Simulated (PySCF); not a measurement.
# C6H13ClOSi (SMILES CC(C)CC(=O)[SiH2]CCl): what the fields show

```xyz
22

C     1.9360   -0.2057    1.2642
C     1.7061    0.6256    0.0046
C     2.9571    0.6365   -0.8692
C     0.5127    0.0718   -0.7779
C    -0.8226    0.2958   -0.1147
O    -0.9939    1.0963    0.7765
Si   -2.2920   -0.7676   -0.7782
C    -3.8294   -0.2121    0.1958
Cl   -5.2433   -1.1649   -0.3389
H     2.7713    0.1923    1.8350
H     2.1597   -1.2388    1.0031
H     1.0510   -0.1894    1.8953
H     1.4659    1.6513    0.3024
H     3.8035    1.0286   -0.3106
H     2.8109    1.2579   -1.7504
H     3.2003   -0.3731   -1.1953
H     0.6319   -0.9976   -0.9639
H     0.4421    0.5579   -1.7559
H    -2.4638   -0.5252   -2.2111
H    -2.0060   -2.1797   -0.5201
H    -3.7296   -0.3749    1.2670
H    -4.0783    0.8347    0.0345
```

Geometry: GFN2-xTB.

The calculation used PySCF 2.14.0, PBE0/pcSseg-1, SCF density, gas phase, non-relativistic.

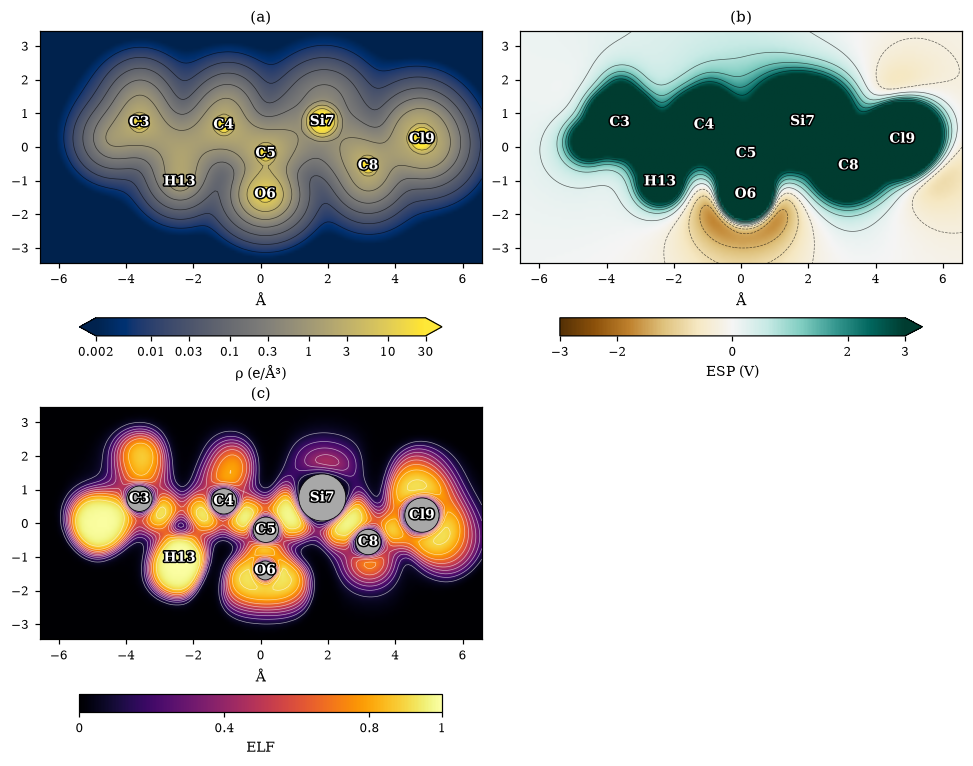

Figure 1. (a) total electron density; (b) molecular electrostatic potential; (c) electron localisation function on the plane of atoms C4, C5 and O6. Grey discs cover the atomic cores in the ELF map.

> What does the map show?

- The plane passes through C, O, Si, Cl and H nuclei.
- C–O (1.21 Å): the density is about 3.3 e/Å³ at the midpoint; the ELF peaks at about 0.85 between the atoms: a multiple bond.
- C–C (1.51 Å): ρ is about 1.7 e/Å³ halfway; the ELF peaks at about 0.95 between the atoms (a shared electron pair).
- C–Cl (1.79 Å): ρ is about 1.3 e/Å³ halfway; the ELF peaks at about 0.90 between the atoms; a covalent bond.
- C–Si (1.90 Å): ρ at the midpoint is about 0.93 e/Å³; the ELF peaks at about 0.95 between the atoms: a covalent bond.
- The ELF also peaks beside O6 and Cl9, away from the bonds: lone-pair regions.
- In this plane, outside the dense part of the molecule, the potential is most negative (−1.7 V) near O6.

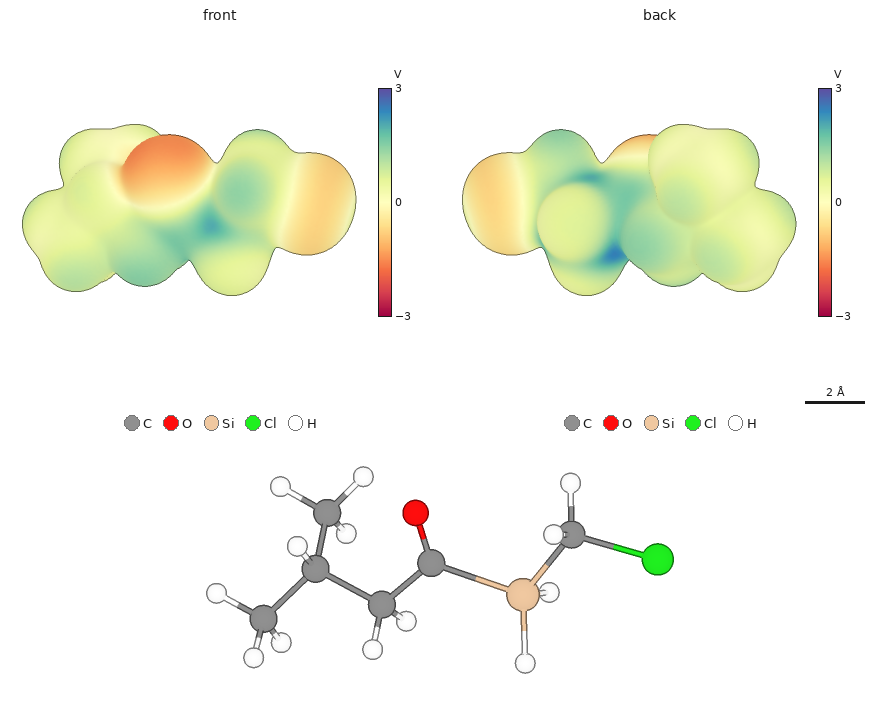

Figure 2. The molecular electrostatic potential painted on the density surface at 0.004 e/bohr³, seen from the front and from behind; the colour scale runs from red (negative) to blue (positive). The bare structure is drawn below in the same view.

> Describe the electrostatic potential map.

The most negative region (about −1.5 V) lies over O6, the most positive (about +2.1 V) over Si7. Cl9 shows a σ-hole: about +0.5 V at the tip opposite its bond, against about −0.6 V on its flanks. O6 is a likely acceptor of a hydrogen bond.

> How polar is the molecule by this calculation?

Its dipole moment is 2.61 D.

Run time: the PBE0/pcSseg-1 NMR shielding run behind this (22 atoms in its input) took 51 s of wall time on one thread of Intel Xeon 6975P-C, with a peak memory of 1.1 GiB. The host was shared, so the time is rough.
